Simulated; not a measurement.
# PtS₂ (slab): what the fields show

Input file:

```
crystal:
  lattice:
    - [3.541233461, 0.0, 0.0]
    - [-1.7706167305, 3.066798138, 0.0]
    - [0.0, 0.0, 22.4677893888]
  atoms:
    - { symbol: Pt, position: [0.0, 0.0, 0.2555635202] }
    - { symbol: S, position: [0.3333333333, 0.6666666667, 0.3108403134] }
    - { symbol: S, position: [0.6666666667, 0.3333333333, 0.200286727] }
    - { symbol: Pt, position: [1.6666666667, 0.3333333333, 0.5201153455] }
    - { symbol: S, position: [1.3333333333, -0.3333333333, 0.5753921387] }
    - { symbol: S, position: [1.0, 0.0, 0.4648385524] }
basis:
  ecutwfc: 420
kpoints:
  mp_grid: { grid: [9, 9, 1] }
hamiltonian:
  xc: pbe
  dispersion: d3bj
scf:
  occupations: { method: gaussian, width: 0.05 }
output:
  forces: true
  eigenvalues: true
  write_density: true
  write_potential: true
  elf: true
  volumetric_format: npy
efield:
  axis: 3
  dipole_correction: true
  ramp_width: 0.04
```

Command:

```sh
dft run input.yaml --threads 1 --pin off --max-ram 3072MiB --backend cpu --events-out ev --progress --plain --runs-dir out
```

Method: DFT PBE+D3(BJ), scalar-relativistic, plane waves, PAW.

Core electrons are frozen (PAW), and the valence fields are smoothed inside the atomic spheres.

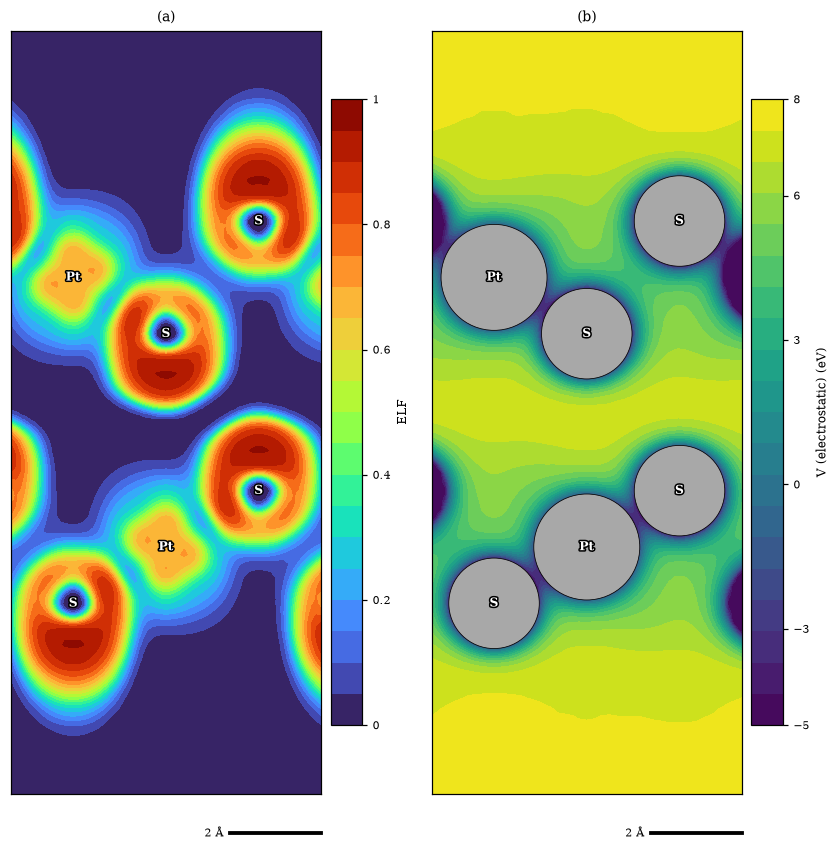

Figure 1. (a) electron localisation function; (b) electrostatic potential (local pseudopotential plus Hartree) felt by an electron on the (110) plane of the calculation cell, a cut from vacuum to vacuum. Grey discs cover the atomic cores in the potential map.

Question: Interpret the plot.

Answer: Atoms in the plane: Pt and S. Pt–S (2.39 Å): the ELF peaks at about 0.90 in the valence shell of S, 0.8 Å from its nucleus, and is about 0.45 at the midpoint. The features right at Pt lie inside the PAW spheres, where the map follows smoothed inner orbitals and isn't to be read closely. Outside the cores the potential energy rises away from the atoms and is highest in the vacuum; its zero is arbitrary.

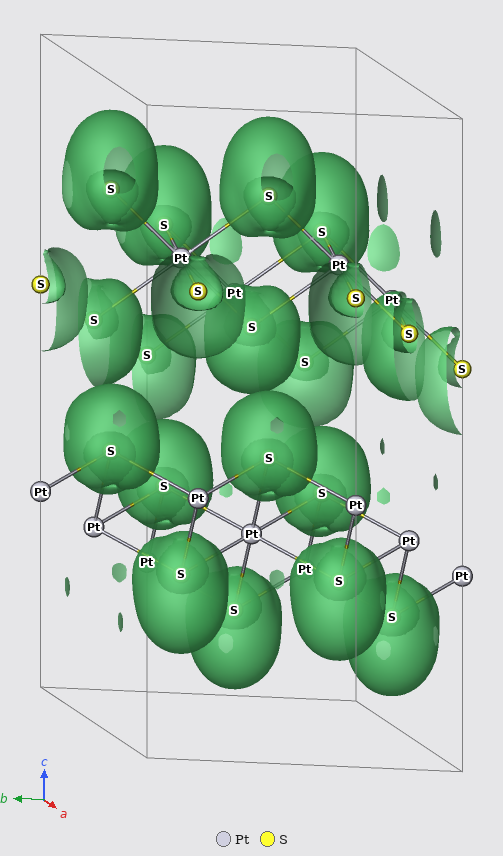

Figure 2. Isosurface of the electron localisation function at 0.7 (green), seen at an oblique angle. Only the valence region is drawn (cores and ρ < 0.01 e/Å³ removed). Sticks mark near contacts.

Question: Describe the localisation domains.

Answer: The ELF exceeds this value in four regions wrapped around S (the valence shell of each), counted in one cell of 6 atoms. Counts are for one cell; the picture repeats the cell along the surface.

Question: Does the calculation make it a metal, or give it a gap?

Answer: It is gapped, with a Kohn–Sham gap of 1.5 eV on the k-point mesh, an upper bound to the gap of this method.

The PBE+D3(BJ) single point behind this (6 atoms in its input) needed 7 s of wall time on one thread of Intel Xeon 6975P-C (Granite Rapids), with a peak memory of 0.49 GiB. The host was shared, so the time is rough. The program was a development build.
